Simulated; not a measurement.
# Random rutile alloy of IrO2 and SiO2 (96 atoms): cost and accuracy of settings

Aim: see how far forces, energy and pressure of random rutile alloy of IrO2 and SiO2 (96 atoms) move when the settings change, and what each change costs. A setting counts as converged where the r.m.s. difference of forces stays under 1 % of the r.m.s. force.

Calculated with an electronic-structure code; Kohn-Sham DFT, PBE, PAW (set soft_2), plane waves.

### 1. The structure

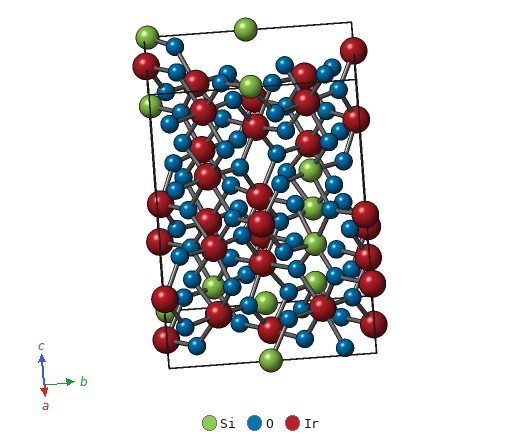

Start, viewed slightly off an axis; silicon green, oxygen blue, iridium red. Bonds to atoms that aren't drawn are left out. Some periodic images of atoms are drawn too.

The cell holds 96 atoms: 8 Si, 64 O and 24 Ir. Cell: a = 8.837 Å, b = 8.837 Å, c = 12.127 Å, α = 90.0°, β = 90.0°, γ = 90.0°. It derives from IrO2 (rutile) and SiO2, repeated 2×2×4. Rutile IrO2, 2 x 2 x 4 conventional cells, 8 of 32 Ir sites given to Si at random (x = 0.250), lattice by Vegard's rule (cell 4.418, 4.418, 3.032, 90, 90, 90); every coordinate displaced by a Gaussian of 0.07 Å.

Limits known from the start: The host structure and its lattice constant were typed by rule, without a check against the phase diagram. The main run has no spin polarisation, so moments on Ir can't form in it, and no Hubbard term. The levels lack spin–orbit coupling, which is large for the heavy elements here.

### 2. Plane-wave single point

The first run fixes the reference, at a cutoff of 420 eV.

Input file input.yaml:

```yaml
crystal:
  lattice:
    - [8.8366, 0.0, 0.0]
    - [0.0, 8.8366, 0.0]
    - [0.0, 0.0, 12.1268]
  atoms:
    - { symbol: Si, position: [0.01672, 0.01678, 0.00278] }
    - { symbol: Si, position: [0.24928, 0.247, 0.12537] }
    - { symbol: O, position: [0.14623, 0.14466, 0.98904] }
    - { symbol: O, position: [0.33635, 0.35709, 0.00576] }
    - { symbol: O, position: [0.10508, 0.40732, 0.13195] }
    - { symbol: O, position: [0.40597, 0.09792, 0.12951] }
    - { symbol: Ir, position: [0.00011, 0.00449, 0.25308] }
    - { symbol: Ir, position: [0.25412, 0.24273, 0.36624] }
    - { symbol: O, position: [0.15081, 0.15147, 0.25611] }
    - { symbol: O, position: [0.33481, 0.3356, 0.246] }
    - { symbol: O, position: [0.08319, 0.39379, 0.37023] }
    - { symbol: O, position: [0.40755, 0.08809, 0.38102] }
    - { symbol: Ir, position: [0.98786, 0.99504, 0.50385] }
    - { symbol: Ir, position: [0.25499, 0.23662, 0.62998] }
    - { symbol: O, position: [0.14055, 0.1399, 0.5108] }
    - { symbol: O, position: [0.34555, 0.3631, 0.5111] }
    - { symbol: O, position: [0.08678, 0.41385, 0.62264] }
    - { symbol: O, position: [0.40053, 0.09559, 0.61889] }
    - { symbol: Si, position: [0.011, 0.00869, 0.75083] }
    - { symbol: Ir, position: [0.25766, 0.23075, 0.8732] }
    - { symbol: O, position: [0.15103, 0.15147, 0.74905] }
    - { symbol: O, position: [0.33755, 0.34666, 0.75491] }
    - { symbol: O, position: [0.10329, 0.3883, 0.86672] }
    - { symbol: O, position: [0.40666, 0.08436, 0.88156] }
    - { symbol: Si, position: [0.99555, 0.49091, 0.00091] }
    - { symbol: Si, position: [0.26266, 0.73503, 0.11764] }
    - { symbol: O, position: [0.15808, 0.66133, 0.0034] }
    - { symbol: O, position: [0.35132, 0.84605, 0.00391] }
    - { symbol: O, position: [0.08536, 0.91291, 0.11884] }
    - { symbol: O, position: [0.41035, 0.60254, 0.12158] }
    - { symbol: Ir, position: [0.01068, 0.50009, 0.25256] }
    - { symbol: Si, position: [0.24992, 0.74935, 0.38593] }
    - { symbol: O, position: [0.14218, 0.64873, 0.24776] }
    - { symbol: O, position: [0.35179, 0.84694, 0.25198] }
    - { symbol: O, position: [0.09949, 0.8969, 0.36906] }
    - { symbol: O, position: [0.39469, 0.58526, 0.37729] }
    - { symbol: Ir, position: [0.98933, 0.49247, 0.49818] }
    - { symbol: Ir, position: [0.25566, 0.75279, 0.62345] }
    - { symbol: O, position: [0.15291, 0.63657, 0.50419] }
    - { symbol: O, position: [0.35005, 0.85781, 0.48736] }
    - { symbol: O, position: [0.10681, 0.90696, 0.62809] }
    - { symbol: O, position: [0.419, 0.59442, 0.62943] }
    - { symbol: Ir, position: [0.00856, 0.50785, 0.74885] }
    - { symbol: Ir, position: [0.24838, 0.75492, 0.86781] }
    - { symbol: O, position: [0.14836, 0.65859, 0.74313] }
    - { symbol: O, position: [0.3356, 0.8473, 0.75437] }
    - { symbol: O, position: [0.09859, 0.89145, 0.8606] }
    - { symbol: O, position: [0.41012, 0.59754, 0.8864] }
    - { symbol: Ir, position: [0.49787, 0.99857, 0.99931] }
    - { symbol: Ir, position: [0.75186, 0.25712, 0.13045] }
    - { symbol: O, position: [0.65412, 0.14287, 0.00158] }
    - { symbol: O, position: [0.84444, 0.35029, 0.99075] }
    - { symbol: O, position: [0.58901, 0.40504, 0.12101] }
    - { symbol: O, position: [0.90418, 0.09208, 0.12545] }
    - { symbol: Ir, position: [0.50642, 0.99535, 0.24585] }
    - { symbol: Ir, position: [0.75203, 0.25799, 0.37357] }
    - { symbol: O, position: [0.66635, 0.14316, 0.24748] }
    - { symbol: O, position: [0.84882, 0.33196, 0.2479] }
    - { symbol: O, position: [0.58914, 0.39937, 0.37722] }
    - { symbol: O, position: [0.90054, 0.09104, 0.38304] }
    - { symbol: Ir, position: [0.4975, 0.01958, 0.49471] }
    - { symbol: Ir, position: [0.75058, 0.25317, 0.63432] }
    - { symbol: O, position: [0.64238, 0.14989, 0.49557] }
    - { symbol: O, position: [0.85249, 0.35966, 0.49872] }
    - { symbol: O, position: [0.61159, 0.41163, 0.63028] }
    - { symbol: O, position: [0.88963, 0.09405, 0.62194] }
    - { symbol: Ir, position: [0.50768, 0.98702, 0.7512] }
    - { symbol: Ir, position: [0.74024, 0.254, 0.86854] }
    - { symbol: O, position: [0.65663, 0.14609, 0.74429] }
    - { symbol: O, position: [0.84878, 0.34759, 0.74872] }
    - { symbol: O, position: [0.60955, 0.40312, 0.87704] }
    - { symbol: O, position: [0.90685, 0.08874, 0.86869] }
    - { symbol: Ir, position: [0.49436, 0.50601, 0.00561] }
    - { symbol: Ir, position: [0.75759, 0.75792, 0.12745] }
    - { symbol: O, position: [0.66219, 0.6622, 0.99994] }
    - { symbol: O, position: [0.85472, 0.85139, 0.99681] }
    - { symbol: O, position: [0.59032, 0.9058, 0.12365] }
    - { symbol: O, position: [0.90082, 0.59085, 0.12674] }
    [... 12 atom lines left out ...]
    - { symbol: Ir, position: [0.48903, 0.50261, 0.74712] }
    - { symbol: Ir, position: [0.74811, 0.75295, 0.87705] }
    - { symbol: O, position: [0.64948, 0.64518, 0.75974] }
    - { symbol: O, position: [0.8434, 0.84627, 0.74723] }
    - { symbol: O, position: [0.61031, 0.91277, 0.88529] }
    - { symbol: O, position: [0.91471, 0.59926, 0.88139] }
kpoints:
  mp_grid: { grid: [2, 2, 1] }
hamiltonian:
  xc: pbe
scf:
  occupations: { method: gaussian, width: 0.025 }
output:
  forces: true
  stress: true
  populations: intrinsic
  dos:
    method: { smearing: { sigma: 0.1 } }
    de: 0.1
    projected: { site_lists: { Ir: [Ir], O: [O], Si: [Si] } }
  eigenvalues: true
  write_density: true
  write_potential: true
  volumetric_format: npy
  elf: true
```

Run with:

```
$ dft run input.yaml --threads 4 --pin off --max-ram 8192MiB --backend cpu --events-out ev --progress --plain --runs-dir out
```

Numbers of over 12 decimals in the logs are rounded to 6 here.

What it wrote:

```text
Engine: dft, aarch64-unknown-linux-gnu
Pseudopotentials: kind: paw
Pseudopotential: Si, paw, valence charge 4, recommended cutoff 420 eV (normal), Si.paw
Pseudopotential: O, paw, valence charge 6, recommended cutoff 420 eV (normal), O.paw
Pseudopotential: Ir, paw, valence charge 17, recommended cutoff 420 eV (normal), Ir.paw
[... 5 lines on functional and potentials left out ...]
Crystal: 96 atoms, lattice volume = 946.927 Å³
Basis set: ecut = 420 eV, 18465 PW (Γ), exchange–correlation on 120×120×180 points (8 copies of the dense FFT grid, shifted against one another)
Bands: 508, of which v1, the nominal top of the filled ones, is band 412 counted from 1 (411 counted from 0)
Symmetry: 1 space group operations
Space group: P1 (ITA 1), of the structure as read, at distance tolerance 9.8e-5 Å
k-points: 4
[... 7 lines on functional and potentials left out ...]
Initial density: superposition of atomic densities (neutral atoms: chi_scale 0, normalization atom), corrected by the library's trained network
Initial wavefunctions: pseudopotential atomic-orbital guess
Functional: x = pbe(κ = 0.804, μ = 0.219515), c = pbe(β = 0.066725)
SCF iter   1: F=—  HF=-327775.744556 eV  |F-HF|=—  |Δ(HF+E_count)|=         —  Δρ=1.06e-2  dr2=1.85e0  ethr=1.77e-3  ⟨swp⟩=6.0  Hψ=6962  notcnv=0  defer=291
preconditioner: auto → LDOS  [metal: Δε(μ)=0.009 eV  Ē_g=12.697 eV  σ=0.025 eV  W_gap=0.20  n_scr=310 (ndim 8)  ℏωp=30.3 eV  f_vac=0.010  D(μ)=49.90/eV (n_scr^D=486)  β→1.0]
SCF iter   2: F=—  HF=-327775.684799 eV  |F-HF|=—  |Δ(HF+E_count)|=   5.98e-2  Δρ=7.38e-3  dr2=7.20e-1  ethr=2.25e-4  ⟨swp⟩=2.0  Hψ=2382  notcnv=0  defer=336
SCF iter   3: F=—  HF=-327775.635532 eV  |F-HF|=—  |Δ(HF+E_count)|=   4.93e-2  Δρ=2.59e-3  dr2=1.14e-1  ethr=8.73e-5  ⟨swp⟩=2.0  Hψ=2533  notcnv=0  defer=336
SCF iter   4: F=—  HF=-327775.629545 eV  |F-HF|=—  |Δ(HF+E_count)|=   5.99e-3  Δρ=1.25e-3  dr2=2.11e-2  ethr=1.39e-5  ⟨swp⟩=1.8  Hψ=1908  notcnv=0  defer=336
SCF iter   5: F=—  HF=-327775.628187 eV  |F-HF|=—  |Δ(HF+E_count)|=   1.36e-3  Δρ=6.99e-4  dr2=5.95e-3  ethr=2.56e-6  ⟨swp⟩=1.8  Hψ=1708  notcnv=0  defer=336
SCF iter   6: F=—  HF=-327775.627797 eV  |F-HF|=—  |Δ(HF+E_count)|=   3.91e-4  Δρ=4.09e-4  dr2=1.89e-3  ethr=7.22e-7  ⟨swp⟩=1.2  Hψ=1697  notcnv=0  defer=336
SCF iter   7: F=—  HF=-327775.627680 eV  |F-HF|=—  |Δ(HF+E_count)|=   1.16e-4  Δρ=2.36e-4  dr2=5.47e-4  ethr=2.29e-7  ⟨swp⟩=1.8  Hψ=1772  notcnv=0  defer=336
SCF iter   8: F=—  HF=-327775.627661 eV  |F-HF|=—  |Δ(HF+E_count)|=   1.91e-5  Δρ=1.32e-4  dr2=2.06e-4  ethr=6.63e-8  ⟨swp⟩=2.0  Hψ=2886  notcnv=0  defer=336
SCF iter   9: F=—  HF=-327775.627621 eV  |F-HF|=—  |Δ(HF+E_count)|=   4.01e-5  Δρ=7.27e-5  dr2=6.45e-5  ethr=2.50e-8  ⟨swp⟩=2.0  Hψ=2689  notcnv=0  defer=336
SCF iter  10: F=—  HF=-327775.628077 eV  |F-HF|=—  |Δ(HF+E_count)|=   4.56e-4  Δρ=3.71e-5  dr2=1.51e-5  ethr=7.83e-9  ⟨swp⟩=2.2  Hψ=2417  notcnv=0  defer=336
SCF iter  11: F=—  HF=-327775.628076 eV  |F-HF|=—  |Δ(HF+E_count)|=   8.87e-7  Δρ=1.95e-5  dr2=5.13e-6  ethr=1.83e-9  ⟨swp⟩=2.0  Hψ=2557  notcnv=0  defer=336
SCF iter  12: F=—  HF=-327775.628076 eV  |F-HF|=—  |Δ(HF+E_count)|=   3.82e-7  Δρ=1.04e-5  dr2=1.14e-6  ethr=6.23e-10  ⟨swp⟩=2.8  Hψ=3013  notcnv=0  defer=336
SCF iter  13: F=—  HF=-327775.628076 eV  |F-HF|=—  |Δ(HF+E_count)|=   9.49e-8  Δρ=5.68e-6  dr2=3.37e-7  ethr=1.39e-10  ⟨swp⟩=2.0  Hψ=2426  notcnv=0  defer=336
SCF iter  14: F=—  HF=-327775.628076 eV  |F-HF|=—  |Δ(HF+E_count)|=   2.42e-8  Δρ=3.39e-6  dr2=1.31e-7  ethr=1.21e-11  ⟨swp⟩=14.8  Hψ=14533  notcnv=0
SCF iter  15: F=-327775.628076 eV  HF=-327775.628076 eV  |F-HF|=4.29e-8  |Δ(HF+E_count)|=   9.02e-9  Δρ=2.08e-6  dr2=5.03e-8  ethr=1.21e-11  ⟨swp⟩=7.0  Hψ=10816  notcnv=0
SCF 1 converged in 15 iterations: F = -327775.628076 eV  dr2 = 5.03e-8
  greatest PAW one-centre occupation: 1.000 electrons in one spin orbital (limit 2), on the Ir atom at site 60 (counted from 0), in its partial waves of l = 0
SCF converged after 15 iterations
Free energy (F): -327775.628076 eV
Harris-Foulkes:  -327775.628076 eV  (|F-HF|=4.29e-8)
Internal energy: -327775.609872 eV  (E = F + TS)
E sigma→0 (E₀):  -327775.618974 eV
Entropy (-TS):   -0.018204 eV (-0.190 meV/atom)
Fermi energy:    14.422834 eV
--- Per-component energies (eV) ---
  E_band       = -5164.527500
  E_kinetic    = 26665.100846
  E_local      = -66426.538882  (includes V_loc(G=0)·N_el)
  E_nonlocal   = 5042.004447
  E_hartree    = 25519.504253
  E_xc         = -11577.605334
  E_vxc        = -13585.895730  (∫ρ·V_xc dr)
  E_paw        = -235609.702974  (= ΣΔE_a)
  E_vpaw       = -7898.370152  (= ΣTr[D̂ρ^β])
  E_aug_tail   = 0.160319  (compensation charges beyond the density's cutoff)
  E_ewald      = -71388.532546
  E_smearing   = -0.018204  (= −TS)
  E_closure    = -0.000000  (closes the sum)
  Σ components = -327775.628076   (vs F -327775.628076, Δ=0.00e0)
--- Forces (eV/Å), atoms counted from 1 ---
  atom   1  Si    -3.78508804    -3.25671774     0.04419307
  atom   2  Si     0.63919071     0.95749049    -0.04889621
  atom   3  O      0.48252197     0.24366707     4.36573995
  atom   4  O     -1.68767941    -3.13963574     1.33784818
  atom   5  O      1.25046646    -2.51347929    -4.70988798
  atom   6  O     -3.29030955     2.60564847    -2.38324044
  atom   7  Ir    -1.04870309    -2.42387554    -1.23392321
  atom   8  Ir    -1.97459502     0.43274991    10.12532341
  atom   9  O      0.03556327     0.01304583    -5.45903363
  atom  10  O      1.68107375     1.59430552    -4.20655664
  atom  11  O      2.82512342    -2.01595809     2.05965610
  atom  12  O     -4.06082409     4.21812759    -7.90668659
  atom  13  Ir     2.59599918    -2.02213772     0.25723255
  atom  14  Ir    -3.15751347     5.55407047    -3.23453038
[...]
atom  95  O     -0.10245673    -1.07378702    -2.95942110
  atom  96  O      0.41428245    -0.84558187     1.44577833
  max |Σ_I F_I| component: 4.42e-5 eV/Å
--- Stress (GPa, compression-positive) ---
       22.516406       2.066590       0.394372
        2.066590      21.830764      -2.433109
        0.394372      -2.433110      31.368742
  P = ⅓ Tr σ = 25.2386 GPa (252.386 kbar)
--- Band table (eV) ---
  k-point 0: bands = ["-79.6854", "-79.5329", "-79.3213", "-79.2428", [... 492 levels ...], "22.4752", "22.5384", "22.5754", "22.6525", "22.8108", "22.9171", "23.0873", "23.1226", "23.1726", "23.1878", "23.2162", "23.3175"]
[...]
--- intrinsic populations: 96 sites ---
  site symbol       q [e]
     0     Si      2.5020
     1     Si      2.6016
     2      O      6.7627
[...]
95      O      6.7579
  spilling = 0.000000 (of n_electrons = 824.000000)
```

Wall time 2.2 min (4 threads of Arm Neoverse V2, shared host); peak memory 4.9 GiB; 8.5 min of CPU time.

In the SCF lines HF is the Harris–Foulkes energy and dr2 the Hartree energy of the density residual, in eV; the loop may stop once dr2 is under the threshold and the program's other checks hold. Hψ counts applications of the Hamiltonian.

The program notes that it cut back its work space to fit the memory limit.

Read from the output:

| Item | Value |
| --- | --- |
| free energy | -327775.6281 eV |
| free energy per atom | -3414.3295 eV/atom |
| SCF cycles | 15 |
| pressure | 25.24 GPa |
| r.m.s. force component | 2.87 eV/Å |
| longest force | 11.19 eV/Å |
| Fermi energy | 14.42 eV |
| levels partly filled by over 2 per cent | 7 |

The r.m.s. force component of 2.9 eV/Å and the pressure of 25 GPa set the scale for the differences below.

### 3. K-mesh 3×3×2

Large cells are often run on few k-points; this run checks whether the reference had enough.

Edit input.yaml of step 2 so:

```diff
@@ -8,3 +8,3 @@
 kpoints:
-  mp_grid: { grid: [2, 2, 1] }
+  mp_grid: { grid: [3, 3, 2] }
 hamiltonian:
@@ -22,5 +22 @@
   eigenvalues: true
-  write_density: true
-  write_potential: true
-  volumetric_format: npy
-  elf: true
```

What it wrote:

```text
[...]
Crystal: 96 atoms, lattice volume = 946.927 Å³
Basis set: ecut = 420 eV, 18465 PW (Γ), exchange–correlation on 120×120×180 points (8 copies of the dense FFT grid, shifted against one another)
Bands: 508, of which v1, the nominal top of the filled ones, is band 412 counted from 1 (411 counted from 0)
Symmetry: 1 space group operations
[...]
k-points: 10 of 18 (time reversal used)
[...]
SCF iter   1: F=—  HF=-327775.744409 eV  |F-HF|=—  |Δ(HF+E_count)|=         —  Δρ=1.04e-2  dr2=1.60e0  ethr=1.77e-3  ⟨swp⟩=6.0  Hψ=17619  notcnv=0  defer=737
[...]
SCF iter  13: F=—  HF=-327775.633055 eV  |F-HF|=—  |Δ(HF+E_count)|=   6.57e-8  Δρ=4.30e-6  dr2=1.94e-7  ethr=8.03e-11  ⟨swp⟩=2.0  Hψ=6598  notcnv=0  defer=840
SCF iter  14: F=-327775.633055 eV  HF=-327775.633055 eV  |F-HF|=4.80e-8  |Δ(HF+E_count)|=   1.06e-8  Δρ=2.28e-6  dr2=5.80e-8  ethr=1.21e-11  ⟨swp⟩=10.4  Hψ=20817  notcnv=0
SCF 1 converged in 14 iterations: F = -327775.633055 eV  dr2 = 5.80e-8
[...]
SCF converged after 14 iterations
Free energy (F): -327775.633055 eV
[...]
Internal energy: -327775.615847 eV  (E = F + TS)
E sigma→0 (E₀):  -327775.624451 eV
Entropy (-TS):   -0.017208 eV (-0.179 meV/atom)
Fermi energy:    14.442113 eV
[...]
Σ components = -327775.633055   (vs F -327775.633055, Δ=0.00e0)
--- Forces (eV/Å), atoms counted from 1 ---
  atom   1  Si    -3.82961035    -3.31691223     0.02438776
  atom   2  Si     0.64144989     0.99660857    -0.05394914
  atom   3  O      0.50412993     0.25931900     4.34211182
  atom   4  O     -1.71726378    -3.14732917     1.35654385
[...]
atom  96  O      0.42115374    -0.85346464     1.47303937
  max |Σ_I F_I| component: 4.19e-5 eV/Å
--- Stress (GPa, compression-positive) ---
       22.486447       2.179457       0.372204
        2.179457      21.810638      -2.408744
        0.372204      -2.408745      31.386376
  P = ⅓ Tr σ = 25.2278 GPa (252.278 kbar)
--- Band table (eV; the first three rows and the last of 10) ---
[...]
--- intrinsic populations: 96 sites ---
  site symbol       q [e]
     0     Si      2.5018
     1     Si      2.6008
     2      O      6.7614
[...]
95      O      6.7589
  spilling = -0.000000 (of n_electrons = 824.000000)
```

Run time: 8.3 min. Hardware: 4 threads; peak memory 4.6 GiB.

Forces differ from the reference by 34 meV/Å r.m.s., 1.2 % of their size, over a tolerance of 1 %; the energy by -0.052 meV/atom. It took 8.3 min and 14 cycles; the reference's time can't be set against it, since the two runs asked for unlike analyses. This is the tighter run, so the reference isn't converged in this setting (nor is this run shown to be).

### 4. Dispersion D4

Semilocal functionals miss long-range dispersion, so a term for it is added. Such a term doesn't depend on the density, so the levels stay.

This step: Kohn-Sham DFT, PBE+D4, PAW (set soft_2), plane waves.

input.yaml, the sections that differ from step 3:

```yaml
kpoints:
  mp_grid: { grid: [2, 2, 1] }
hamiltonian:
  xc: pbe
  dispersion: d4
output:
  forces: true
  stress: true
  populations: intrinsic
  dos:
    method: { smearing: { sigma: 0.08 } }
    de: 0.1
    projected: { site_lists: { Ir: [Ir], O: [O], Si: [Si] } }
  eigenvalues: true
# crystal, scf: as in step 3
```

What it wrote:

```text
[...]
Crystal: 96 atoms, lattice volume = 946.927 Å³
Basis set: ecut = 420 eV, 18465 PW (Γ), exchange–correlation on 120×120×180 points (8 copies of the dense FFT grid, shifted against one another)
Bands: 508, of which v1, the nominal top of the filled ones, is band 412 counted from 1 (411 counted from 0)
Symmetry: 1 space group operations
[...]
k-points: 4
[...]
SCF iter   1: F=—  HF=-327804.962459 eV  |F-HF|=—  |Δ(HF+E_count)|=         —  Δρ=1.06e-2  dr2=1.85e0  ethr=1.77e-3  ⟨swp⟩=6.0  Hψ=6962  notcnv=0  defer=291
[...]
SCF iter  14: F=—  HF=-327804.845978 eV  |F-HF|=—  |Δ(HF+E_count)|=   2.42e-8  Δρ=3.39e-6  dr2=1.31e-7  ethr=1.21e-11  ⟨swp⟩=10.8  Hψ=8406  notcnv=0
SCF iter  15: F=-327804.845978 eV  HF=-327804.845978 eV  |F-HF|=4.30e-8  |Δ(HF+E_count)|=   9.20e-9  Δρ=2.08e-6  dr2=5.03e-8  ethr=1.21e-11  ⟨swp⟩=3.0  Hψ=4783  notcnv=0
SCF 1 converged in 15 iterations: F = -327804.845978 eV  dr2 = 5.03e-8
[...]
SCF converged after 15 iterations
Free energy (F): -327804.845978 eV
[...]
Internal energy: -327804.827774 eV  (E = F + TS)
E sigma→0 (E₀):  -327804.836876 eV
Entropy (-TS):   -0.018204 eV (-0.190 meV/atom)
Fermi energy:    14.422834 eV
[...]
Σ components = -327804.845978   (vs F -327804.845978, Δ=0.00e0)
--- Forces (eV/Å), atoms counted from 1 ---
  atom   1  Si    -3.78171895    -3.24710535     0.05153832
  atom   2  Si     0.65009864     0.96478760    -0.04464288
  atom   3  O      0.47559130     0.23625750     4.36006846
  atom   4  O     -1.67956368    -3.13844258     1.33820078
[...]
atom  96  O      0.40955553    -0.84692866     1.44347565
  max |Σ_I F_I| component: 4.48e-5 eV/Å
--- Stress (GPa, compression-positive) ---
       17.892318       2.066316       0.387699
        2.066316      17.208879      -2.427535
        0.387699      -2.427535      26.794081
  P = ⅓ Tr σ = 20.6318 GPa (206.318 kbar)
--- Band table (eV) ---
[...]
--- intrinsic populations: 96 sites ---
  site symbol       q [e]
     0     Si      2.5020
     1     Si      2.6016
     2      O      6.7627
[...]
95      O      6.7579
  spilling = 0.000000 (of n_electrons = 824.000000)
```

The job ended after 1.8 min (4 threads; peak memory 4.9 GiB; 7.3 min of CPU time).

Forces differ from the reference by 5.0 meV/Å r.m.s., 0.17 % of their size; the pressure by -4.6 GPa.

(Part 1 of 2 ends here.)

[Logs are printed without paths, hosts, clocks, repeated set-up lines and the standing remarks that a program may print on its own settings, such as how far it seeks lower states.]

[Hosts, paths, dates, database ids (printed as entryN), source tags and the programs' standing remarks are cut or masked in the printed files.]
